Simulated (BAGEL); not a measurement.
# GaH2Br (SMILES [GaH2][Br]) at HF/3-21G (density fitting with qzvpp-jkfit)

What is the vertical ionisation energy of GaH2Br at HF/3-21G (density fitting with qzvpp-jkfit)? 

The calculation is run with BAGEL 1.2.2.

## (1) The molecule

The species is GaH2Br (4 atoms), meant as a singlet with charge 0. As SMILES, `[GaH2][Br]`. Geometry: relaxed at PBE0-D4/def2-TZVP.

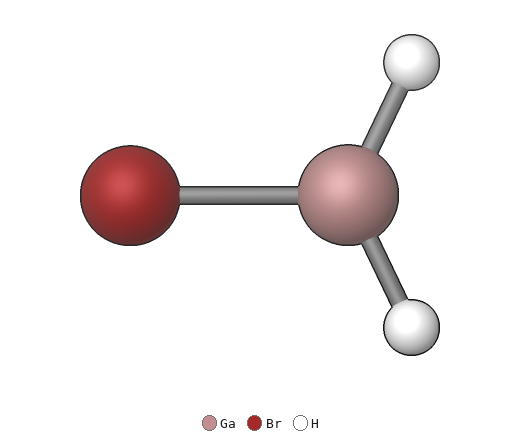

Viewed from a chosen angle; gallium pink, bromine red, hydrogen white.

## (2) A single-point energy at HF/3-21G (density fitting with qzvpp-jkfit)

Input file job.json:

```json
{ "bagel": [

{
  "title": "molecule",
  "basis": "3-21g",
  "df_basis": "qzvpp-jkfit",
  "angstrom": "true",
  "geometry": [
    { "atom": "Ga", "xyz": [   -0.204200,    0.020100,   -0.098100 ] },
    { "atom": "Br", "xyz": [    1.883000,   -0.317000,    0.792600 ] },
    { "atom": "H", "xyz": [   -1.324000,   -0.909600,    0.453800 ] },
    { "atom": "H", "xyz": [   -0.299300,    1.146100,   -1.168600 ] }
  ]
},
{
  "title": "hf"
},
{
  "title": "print",
  "file": "orbitals.molden",
  "orbitals": "true"
}

]}
```

Launch:

```console
BAGEL_NUM_THREADS=1 BAGEL job.json > job.out
```

The log of the run:

```text
* using 1 threads per process

  ===============================================================
  ===============================================================

  *** Geometry ***

  { "atom" : "Ga", "xyz" : [     -0.385882,      0.037983,     -0.185382 ] },
  { "atom" : "Br", "xyz" : [      3.558354,     -0.599043,      1.497797 ] },
  { "atom" : "H", "xyz" : [     -2.501997,     -1.718895,      0.857558 ] },
  { "atom" : "H", "xyz" : [     -0.565595,      2.165815,     -2.208334 ] },

  Number of auxiliary basis functions:      568

  Since a DF basis is specified, we compute 2- and 3-index integrals:
    o Being stored without compression. Storage requirement is 0.010 GB

  Number of basis functions:       48
  Number of electrons      :       68

    * METHOD: MOLECULE                             0.25

  *** RHF ***

  === Nuclear Repulsion ===
   282.8276995302

      * DIIS with orbital gradients will be used.

  === RHF iteration (3-21g) ===
      0      -4475.04006134          0.00684702           0.07
      1      -4475.06961138          0.00188312           0.06
      2      -4475.07193245          0.00052004           0.06
      3      -4475.07213011          0.00003536           0.06
      4      -4475.07213153          0.00001028           0.06
      5      -4475.07213166          0.00000198           0.06
      6      -4475.07213166          0.00000033           0.06
      7      -4475.07213166          0.00000005           0.06
      8      -4475.07213166          0.00000001           0.06
    * SCF iteration converged.

    * Permanent dipole moment:
           (    0.957577,    -0.154593,     0.408539) a.u.

    * METHOD: HF                                   0.72

    * METHOD: PRINT                                0.01

  ===============================================================
```

It took 1.1 s on 1 thread of Arm Neoverse V1, shared host; peak memory 0.095 GiB.

## (3) The doublet cation, same level

Input file input.json:

```json
{ "bagel" : [

{
  "title" : "molecule",
  "basis" : "3-21g",
  "df_basis" : "qzvpp-jkfit",
  "angstrom" : true,
  "geometry" : [
    { "atom" : "Ga", "xyz" : [   -0.204200,    0.020100,   -0.098100 ] },
    { "atom" : "Br", "xyz" : [    1.883000,   -0.317000,    0.792600 ] },
    { "atom" : "H", "xyz" : [   -1.324000,   -0.909600,    0.453800 ] },
    { "atom" : "H", "xyz" : [   -0.299300,    1.146100,   -1.168600 ] }
  ]
},
{ "title" : "uhf", "charge" : 1, "nopen" : 1 },
{ "title" : "print", "file" : "orbitals.molden", "orbitals" : true }

]}
```

Launch:

```console
BAGEL_NUM_THREADS=1 BAGEL input.json > input.out
```

The log of the run:

```text
* using 1 threads per process

  ===============================================================
  ===============================================================

  *** Geometry ***

  { "atom" : "Ga", "xyz" : [     -0.385882,      0.037983,     -0.185382 ] },
  { "atom" : "Br", "xyz" : [      3.558354,     -0.599043,      1.497797 ] },
  { "atom" : "H", "xyz" : [     -2.501997,     -1.718895,      0.857558 ] },
  { "atom" : "H", "xyz" : [     -0.565595,      2.165815,     -2.208334 ] },

  Number of auxiliary basis functions:      568

  Since a DF basis is specified, we compute 2- and 3-index integrals:
    o Being stored without compression. Storage requirement is 0.010 GB

  Number of basis functions:       48
  Number of electrons      :       68

    * METHOD: MOLECULE                             0.24

  *** Open-shell HF ***

  === Nuclear Repulsion ===
   282.8276995302

      * DIIS with orbital gradients will be used.

  === UHF iteration (3-21g) ===
      0      -4474.60250111          0.01932888           0.12
      1      -4474.67049462          0.01201884           0.11
      2      -4474.68952937          0.00551445           0.12
      3      -4474.69775679          0.00358902           0.12
      4      -4474.70462346          0.00325284           0.12
      5      -4474.70888820          0.00736546           0.11
      6      -4474.71785141          0.00091103           0.11
      7      -4474.71873082          0.00009383           0.11
      8      -4474.71882591          0.00007390           0.11
      9      -4474.71892449          0.00004603           0.11
     10      -4474.71893874          0.00000314           0.11
     11      -4474.71893929          0.00000106           0.11
     12      -4474.71893932          0.00000024           0.11
     13      -4474.71893932          0.00000010           0.11
     14      -4474.71893932          0.00000008           0.11
     15      -4474.71893932          0.00000005           0.11
     16      -4474.71893932          0.00000002           0.11
     17      -4474.71893932          0.00000001           0.11
    * SCF iteration converged.

    * S^2 (UHF) is 0.7537

    * Permanent dipole moment:
           (    0.254493,    -0.041040,     0.108511) a.u.

    * METHOD: UHF                                  2.24

    * METHOD: PRINT                                0.01

  ===============================================================
```

Wall time 2.6 s (1 thread of Arm Neoverse V1, shared host); peak memory 0.095 GiB.

## (4) What came out

Level: HF/3-21G (density fitting with qzvpp-jkfit).

| quantity | value |
| --- | --- |
| singlet GaH2Br: total energy | -4475.07213 Eh |
| singlet GaH2Br: dipole moment | 2.68 D |
| singlet GaH2Br: HOMO energy | -10.63 eV |
| singlet GaH2Br: LUMO energy | 0.79 eV |
| singlet GaH2Br: HOMO–LUMO gap | 11.41 eV |
| doublet cation: total energy | -4474.71894 Eh |
| doublet cation: ⟨S²⟩ | 0.754 |
| vertical ionisation energy (to the doublet cation) | 9.611 eV |

The vertical ionisation energy comes to 9.61 eV (927 kJ/mol). The negative HOMO energy of the first species, 10.63 eV, lies 1.02 eV above that difference.
